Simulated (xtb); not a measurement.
**Frequency calculation of GaB₂H₄F**

System: GaB₂H₄F.
Method: GFN-FF, ALPB solvent methanol (xtb 6.7.1).

The geometry was optimised with GFN-FF/ALPB(methanol).

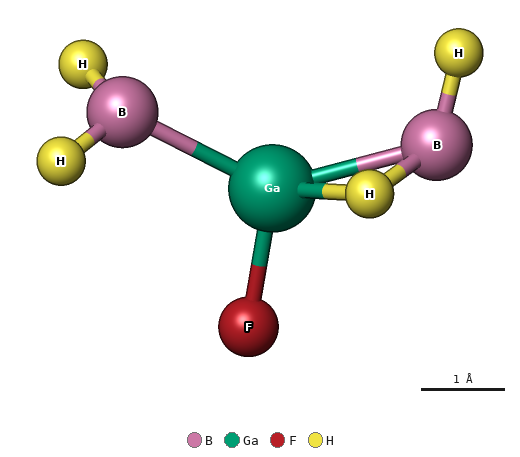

The structure (ball-and-stick view, seen on its broad side). Sticks mark near contacts. Bond lengths as drawn: B–Ga 2.07 to 2.09 Å, B–H 1.16 to 1.30 Å, F–Ga 1.76 Å and Ga–H 1.66 Å.

**Summary**

```tsv
quantity	value
outcome	converged
total energy	−0.650150 hartree
dispersion energy	−0.002550 hartree
solvation energy	−0.011759 hartree
zero-point energy	0.031232 hartree
dipole moment	3.72 D
wavenumbers, lowest and highest	63i and 2447 cm⁻¹
hardware	1 thread of Intel Xeon (Granite Rapids), 176 GiB of memory available, shared host
peak memory	0.068 GiB
```

Settings chosen away from the usual ones: method = gfn-ff; task = frequencies; x = {"hess_scc_accuracy": 0.1, "frequency_scale": 0.99, "rotor_cutoff": 25}; geo = {"prev": 1}; partner = rattled; sm = ALPB; solvent = methanol.

**The input (geom.xyz)**
```
8

B     -1.347839     1.586687     0.471365
Ga    -0.390246    -0.106345    -0.296521
B      1.266553    -1.211537     0.281810
F     -0.857155    -0.584948    -1.922078
H     -0.334765     1.556343    -0.350621
H     -1.167055     1.886824     1.579246
H      2.115684    -1.298704    -0.507362
H      1.061093    -2.171760     0.903680
```

**File xcontrol**
```
$hess
   sccacc=0.1
$thermo
   scale=0.99
   sthr=25
$end
```

Launch command:
```bash
xtb geom.xyz --pop -u 0 --alpb methanol --gfnff -I xcontrol --hess > geom.out
```

**Output**
```
* xtb version 6.7.1
   ID    Z sym.   atoms
    1    5 B      1, 3
    2   31 Ga     2
    3    9 F      4
    4    1 H      5-8

           -------------------------------------------------
          |                Calculation Setup                |
           -------------------------------------------------

          program call               : xtb geom.xyz --pop -u 0 --alpb methanol --gfnff -I xcontrol --hess
          coordinate file            : geom.xyz
          omp threads                :                     1

          ==================== Thresholds ====================
          CN  :   150.00000
          rep :   500.00000
          disp:  2500.00000
          HB1 :   250.00000
          HB2 :   450.00000

          Pauling EN used:
          Z : 1  EN :  2.20
          Z : 5  EN :  2.04
          Z : 9  EN :  3.98
          Z :31  EN :  1.81
          electric field strengths (au): 0.000

           -------------------------------------------------
          |           Force Field Initialization            |
           -------------------------------------------------

          distances ...
          ----------------------------------------
          generating topology and atomic info file ...
          pair mat ...
          computing topology distances matrix with Floyd-Warshall algo ...
          making topology EEQ charges ...
          #fragments for EEQ constrain: 1
          ----------------------------------------
          generating topology and atomic info file ...
          pair mat ...
          computing topology distances matrix with Floyd-Warshall algo ...
          making topology EEQ charges ...
          #fragments for EEQ constrain: 1
          rings ...
          # BATM   24
          # H in HB   3

  atom   neighbors  erfCN metchar sp-hybrid imet pi  qest     coordinates
    1  B       3    2.64   0.11         2    0    0  -0.036   -2.547047    2.998404    0.890751
    2  Ga      4    3.41   0.10         3    1    0   0.091   -0.737458   -0.200963   -0.560343
    3  B       3    2.74   0.03         2    0    0  -0.041    2.393438   -2.289473    0.532544
    4  F       1    0.98   0.00         0    0    0  -0.275   -1.619788   -1.105392   -3.632201
    5  H       2    1.72   0.05         1    0    0   0.066   -0.632614    2.941062   -0.662578
    6  H       1    0.96   0.01         0    0    0   0.065   -2.205414    3.565581    2.984342
    7  H       1    0.96   0.01         0    0    0   0.065    3.998063   -2.454195   -0.958775
    8  H       1    0.96   0.01         0    0    0   0.065    2.005175   -4.104032    1.707708

          #atoms :   8
          #bonds :   8
          #angl  :   13
          #tors  :   13
          #nmol  :   1
          #optfrag :   1
           -------------------------------------------------
          |                   G F N - F F                   |
          |          A general generic force-field          |
          |                  Version 1.0.3                  |
           -------------------------------------------------
      * Solvation model:               ALPB
        Solvent                        methanol
        Parameter file                 internal GFN-FF/ALPB
        Dielectric constant                3.2700E+01
        Reference state                gsolv [1 M gas/solution]
        Free energy shift                  3.4169E-03 Eh       2.1442E+00 kcal/mol
        Temperature                        2.9815E+02 K
        Density                            7.9200E-01 kg/L
        Solvent mass                       3.2040E+01 g/mol
        Interaction kernel             P16
        Born radius scaling (c1)           1.7339E+00
        Born radii integrator          GBOBC
        Born offset                        0.0000E+00 a0       0.0000E+00 AA
        H-bond correction              true
        Ion screening                  false
        Surface tension                    1.0000E-05 Eh       1.5569E+01 dyn/cm
        Grid points                               230 per atom
          Number of HB bonds (bound hydrogen)     0
          Number of HB bonds (unbound hydrogen)   0
          Number of XB bonds                      0

 E+G (total)                   0 d,  0 h,  0 min,  0.000 sec
 distance/D3 list               ...        0 min,  0.000 sec (  0.523%)
 non bonded repulsion           ...        0 min,  0.000 sec (  5.415%)
 dCN                            ...        0 min,  0.000 sec (  1.867%)
 EEQ energy and q               ...        0 min,  0.000 sec (  6.566%)
 D3                             ...        0 min,  0.000 sec (  6.354%)
 EEQ gradient                   ...        0 min,  0.000 sec ( 12.023%)
 bonds                          ...        0 min,  0.000 sec (  4.879%)
 bend and torsion               ...        0 min,  0.000 sec (  7.980%)
 bonded ATM                     ...        0 min,  0.000 sec (  2.787%)
 HB/XB (incl list setup)        ...        0 min,  0.000 sec (  4.837%)
 GBSA                           ...        0 min,  0.000 sec ( 53.983%)

         :::::::::::::::::::::::::::::::::::::::::::::::::::::
         ::                     SUMMARY                     ::
         :::::::::::::::::::::::::::::::::::::::::::::::::::::
         :: total energy              -0.650149607408 Eh    ::
         :: total w/o Gsolv           -0.638390670542 Eh    ::
         :: total w/o Gsasa/hb        -0.642357969995 Eh    ::
         :: gradient norm              0.000137491122 Eh/a0 ::
         ::.................................................::
         :: bond energy               -0.637279119808 Eh    ::
         :: angle energy               0.006962191613 Eh    ::
         :: torsion energy             0.000934804295 Eh    ::
         :: repulsion energy           0.018227426619 Eh    ::
         :: electrostat energy        -0.024668719991 Eh    ::
         :: dispersion energy         -0.002550271261 Eh    ::
         :: HB energy                  0.000000000000 Eh    ::
         :: XB energy                  0.000000000000 Eh    ::
         :: bonded atm energy         -0.000016982010 Eh    ::
         :: external energy            0.000000000000 Eh    ::
         :: -> Gsolv                  -0.011758936866 Eh    ::
         ::    -> Gborn               -0.003967299453 Eh    ::
         ::    -> Gsasa               -0.010669369033 Eh    ::
         ::    -> Ghb                 -0.000539195531 Eh    ::
         ::    -> Gshift               0.003416927151 Eh    ::
         :: add. restraining           0.000000000000 Eh    ::
         :: total charge               0.000000000000 e     ::
         :::::::::::::::::::::::::::::::::::::::::::::::::::::

           -------------------------------------------------
          |                Numerical Hessian                |
           -------------------------------------------------
step length          :   0.00500
SCC accuracy         :   0.10000
Hessian scale factor :   1.00000
frozen atoms in %    :   0.00000    0
RMS gradient         :   0.00014
estimated CPU  time      0.00 min

writing file <hessian>.

 projected vibrational frequencies (cm⁻¹)
eigval :       -0.00    -0.00     0.00     0.00     0.00     0.00
eigval :      -63.16    39.43    50.92    61.69   113.55   216.35
eigval :      285.41   323.77   393.77   436.78   499.69   532.59
eigval :      810.04  1279.31  1568.17  2380.13  2409.14  2447.23
           -------------------------------------------------
          |                Property Printout                |
           -------------------------------------------------

molecular dipole:
                 x           y           z       tot (Debye)
 q only:        0.678       0.293       1.264       3.721
           -------------------------------------------------
          |               Frequency Printout                |
           -------------------------------------------------
Molecule has no symmetry elements
It seems to be the C1 point group
 projected vibrational frequencies (cm⁻¹)
eigval :       -0.00    -0.00     0.00     0.00     0.00     0.00
eigval :      -63.16    39.43    50.92    61.69   113.55   216.35
eigval :      285.41   323.77   393.77   436.78   499.69   532.59
eigval :      810.04  1279.31  1568.17  2380.13  2409.14  2447.23
 reduced masses (amu)
   1: 20.91   2: 23.09   3: 46.76   4: 41.98   5: 34.96   6: 12.28   7:  2.07   8: 31.02
   9: 18.29  10: 16.00  11:  8.94  12:  3.69  13:  2.43  14:  2.61  15: 10.77  16: 22.28
  17:  2.48  18: 30.53  19:  2.58  20:  1.91  21:  2.04  22:  1.52  23:  1.84  24:  2.16
 IR intensities (km·mol⁻¹)
   1:  5.74   2:  2.40   3:  0.27   4:  0.39   5:  1.50   6:  0.50   7:  1.64   8:  0.21
   9:  2.17  10:  1.84  11:  1.99  12: 10.46  13:  2.93  14:  1.15  15:  0.86  16:  0.91
  17:  5.59  18:  2.88  19:  2.64  20:  2.93  21: 21.17  22: 18.50  23: 20.29  24:  4.77
 Raman intensities (Ä⁴*amu⁻¹)
   1:  0.00   2:  0.00   3:  0.00   4:  0.00   5:  0.00   6:  0.00   7:  0.00   8:  0.00
   9:  0.00  10:  0.00  11:  0.00  12:  0.00  13:  0.00  14:  0.00  15:  0.00  16:  0.00
  17:  0.00  18:  0.00  19:  0.00  20:  0.00  21:  0.00  22:  0.00  23:  0.00  24:  0.00
 output can be read by thermo (or use thermo option).
 writing <g98.out> molden fake output.
 recommended (thermochemical) frequency scaling factor: 1.0
           -------------------------------------------------
          |             Thermodynamic Functions             |
           -------------------------------------------------

c1  symmetry found (for desy threshold:  0.10E+00) used in thermo

          ...................................................
          :                      SETUP                      :
          :.................................................:
          :  # frequencies                          17      :
          :  # imaginary freq.                       1      :
          :  linear?                             false      :
          :  only rotor calc.                    false      :
          :  symmetry                               c1      :
          :  rotational number                       1      :
          :  scaling factor                  0.9900000      :
          :  rotor cutoff                   25.0000000 cm⁻¹ :
          :  imag. cutoff                  -20.0000000 cm⁻¹ :
          :.................................................:

    mode    ω/cm⁻¹     T·S(HO)/kcal·mol⁻¹    T·S(FR)/kcal·mol⁻¹   T·S(vib)
   ------------------------------------------------------------------------
       1     39.04    -1.58236 ( 85.60%)    -1.12878 ( 14.40%)    -1.51706
       2     50.41    -1.43150 ( 94.30%)    -1.05330 (  5.70%)    -1.40992
       3     61.08    -1.31845 ( 97.27%)    -0.99658 (  2.73%)    -1.30966
       4    112.41    -0.96208 ( 99.76%)    -0.81618 (  0.24%)    -0.96172
       5    214.19    -0.59858 ( 99.98%)    -0.62537 (  0.02%)    -0.59859
       6    282.55    -0.45264 ( 99.99%)    -0.54336 (  0.01%)    -0.45264
   ------------------------------------------------------------------------

   temp. (K)  partition function   enthalpy   heat capacity  entropy
                                   cal/mol     cal/K/mol   cal/K/mol   J/K/mol
 298.15  VIB  0.110E+04             3587.956     19.029     25.633
         ROT  0.903E+05              888.752      2.981     25.657
         INT  0.995E+08             4476.708     22.010     51.290
         TR   0.118E+28             1481.254      4.968     40.100
         TOT                        5957.9618    26.9783    91.3900   382.3757

       T/K    H(0)-H(T)+PV         H(T)/Eh          T*S/Eh         G(T)/Eh
   ------------------------------------------------------------------------
    298.15    0.949462E-02    0.407271E-01    0.434223E-01   -0.269522E-02
   ------------------------------------------------------------------------

         :::::::::::::::::::::::::::::::::::::::::::::::::::::
         ::                  THERMODYNAMIC                  ::
         :::::::::::::::::::::::::::::::::::::::::::::::::::::
         :: total free energy          -0.652844833630 Eh   ::
         ::.................................................::
         :: total energy               -0.650149612125 Eh   ::
         :: zero point energy           0.031232494797 Eh   ::
         :: G(RRHO) w/o ZPVE           -0.033927716302 Eh   ::
         :: G(RRHO) contrib.           -0.002695221505 Eh   ::
         :::::::::::::::::::::::::::::::::::::::::::::::::::::
imag cut-off (cm-1) :    5.00
 found            1  significant imaginary frequency
 writing imag mode distorted coords to xtbhess.xyz
 for further optimization.

           -------------------------------------------------
          | TOTAL ENERGY               -0.650149612125 Eh   |
          | TOTAL ENTHALPY             -0.609422500770 Eh   |
          | TOTAL FREE ENERGY          -0.652844833630 Eh   |
          | GRADIENT NORM               0.000137487672 Eh/α |
           -------------------------------------------------
########################################################################
[WARNING] Runtime exception occurred
-1- gfnff_setup: Could not read topology file.
########################################################################

------------------------------------------------------------------------
------------------------------------------------------------------------
 total:
 *  cpu-time:     0 d,  0 h,  0 min,  0.008 sec
 * ratio c/w:     0.999 speedup
 SCF:
 *  cpu-time:     0 d,  0 h,  0 min,  0.001 sec
 * ratio c/w:     0.999 speedup
 analytical hessian:
 *  cpu-time:     0 d,  0 h,  0 min,  0.005 sec
 * ratio c/w:     0.998 speedup
```

**File vibspectrum**
```
$vibrational spectrum
#  mode     symmetry     wave number   IR intensity    selection rules
#                         cm**(-1)      (km*mol⁻¹)        IR
     1                      -0.00         0.00000          -
     2                      -0.00         0.00000          -
     3                       0.00         0.00000          -
     4                       0.00         0.00000          -
     5                       0.00         0.00000          -
     6                       0.00         0.00000          -
     7        a            -63.16         1.64308         YES
     8        a             39.43         0.21134         YES
     9        a             50.92         2.17204         YES
    10        a             61.69         1.83986         YES
    11        a            113.55         1.99395         YES
    12        a            216.35        10.45747         YES
    13        a            285.41         2.92938         YES
    14        a            323.77         1.15181         YES
    15        a            393.77         0.85564         YES
    16        a            436.78         0.90646         YES
    17        a            499.69         5.58789         YES
    18        a            532.59         2.88360         YES
    19        a            810.04         2.63834         YES
    20        a           1279.31         2.92621         YES
    21        a           1568.17        21.16944         YES
    22        a           2380.13        18.49753         YES
    23        a           2409.14        20.28614         YES
    24        a           2447.23         4.76801         YES
$end
```

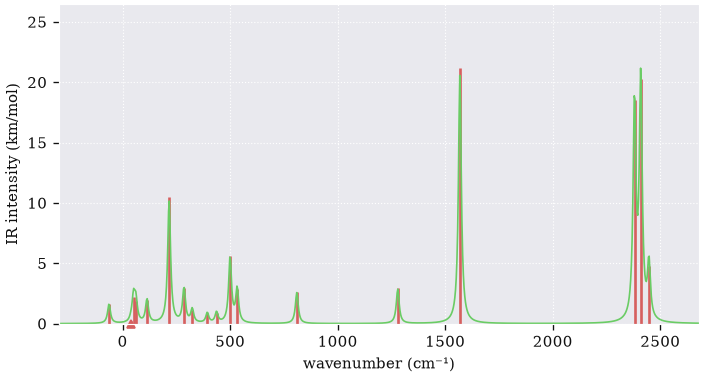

Harmonic infrared spectrum, unscaled: sticks (degenerate modes added up, dark ones marked on the axis) with a Lorentzian envelope of 16 cm⁻¹ full width, scaled to the tallest stick; imaginary modes are drawn at negative wavenumbers. 18 modes from 63i to 2447 cm⁻¹, 1 imaginary beyond 8i (63i cm⁻¹): not a clean minimum; so soft a mode can be a shallow saddle, an incomplete relaxation or noise of the force constants. The strongest line is at 1568 cm⁻¹ (21 km/mol).
